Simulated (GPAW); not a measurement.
# The band structure of P

A single layer of P with a rectangular cell, 2.1 Å from its lowest to its highest nuclei; a = 4.363 Å and b = 3.278 Å in the plane. These bands were computed with LDA in GPAW (a plane-wave cutoff of 450 eV). Dots are the computed points. Zero is the top of the valence band.

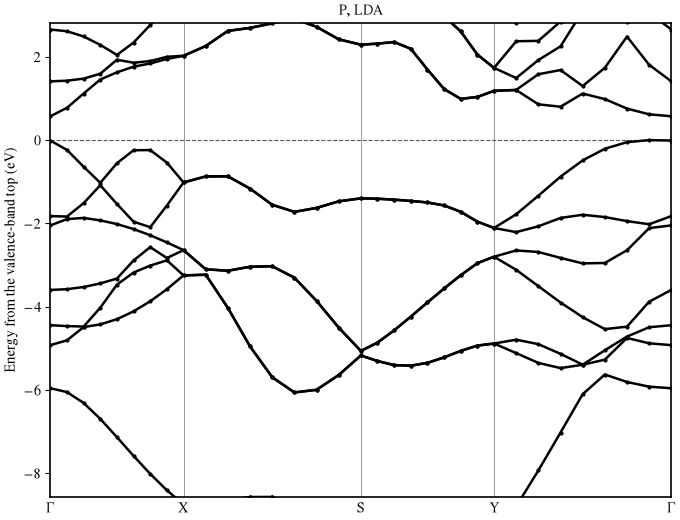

**Where on the path does the valence band peak?** Between Γ and Y (about 13 % of the way from Γ).

**Where is the bottom of the conduction band?** At Γ.

**Is the gap on this path direct, and how large is it?** Indirect, 0.57 eV; the smallest vertical gap is 0.58 eV.

LDA as a rule gives too small a gap, so the measured one is probably larger.

Measured cost of this study's runs, whether or not they are used above (GPAW, LDA, P, 4 atoms, cutoff 450 eV), all on 16 MPI ranks of Arm Neoverse V2, shared host:

| run | k-mesh | wall time |
| --- | --- | --- |
| SCF | 8×10×1 | 6.1 s |
| bands | – | 5.7 s |

Each time is that of one step. Some steps read the files of earlier runs, which need not all be listed here.
